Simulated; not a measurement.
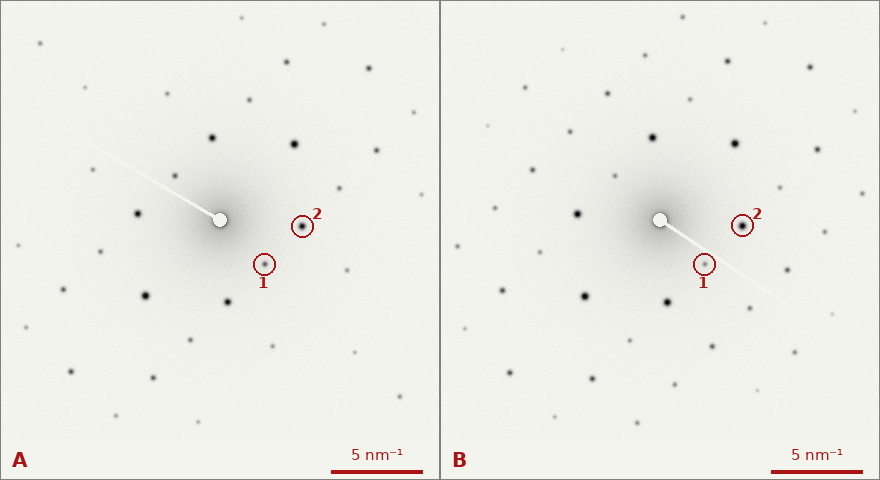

Kinematic electron diffraction patterns (200 kV, B = 0.5 Å², same scale) along [011] of the run's own cell, for the start and the end of one relaxation of Cu2B with DFT, PAW plane waves, pbe. k mesh 8×8×5. The start is a generated model structure, and the relaxation ends in the nearest stationary point of its symmetry, not necessarily the ground state. Spot 1 is 0 -1 1 and spot 2 is 1 -1 1 in both.

Start structure:

```
CELL_PARAMETERS angstrom
3.39717 0.00000 0.00000
0.00000 3.39717 0.00000
0.00000 0.00000 5.32894
ATOMIC_POSITIONS crystal
B 0.00000 0.50000 0.70900
B 0.50000 0.00000 0.29100
Cu 0.00000 0.00000 0.00000
Cu 0.50000 0.50000 0.00000
Cu 0.00000 0.50000 0.30300
Cu 0.50000 0.00000 0.69700
```

Q: Which pattern belongs to the start structure, and which to the relaxed one?

A: A is the start: its cell gives d(1) = 2.865 Å, d(2) = 2.190 Å and an angle of 40.1°. The spot positions hardly differ, so the intensities decide: those computed from the start structure match A, and B is the relaxed structure.

Q: Name reflections whose intensity changes strongly on relaxation.

A: 0 2 -2, 2 -2 2 come into sight; 1 2 -2 goes from 2.6 to 11 % of the strongest spot; 0 1 -1 goes from 11 to 3.2 % of the strongest spot.

Q: Summarise the relaxation behind the change.

A: The volume changed by +0.6 % to 10.31 Å³ an atom; with the mean shift removed, the atoms moved by up to 0.37 Å relative to the cell; the space group stayed P4/nmm (No. 129); the free energy fell by 220 meV an atom. Relaxed cell: a = 3.371 Å, b = 3.371 Å, c = 5.445 Å, α = 90.00°, β = 90.00°, γ = 90.00°.

Run time: the run behind this (6 atoms in its input) took 1.8 min of wall time on 2 threads of Arm Neoverse N1, with a peak memory of 0.42 GiB. Launch command: `dft run input.yaml --threads 2 --pin off --max-ram 2560MiB --backend cpu --events-out ev --progress --plain --runs-dir out`. The host was shared, so the time is rough. The program was a development build.
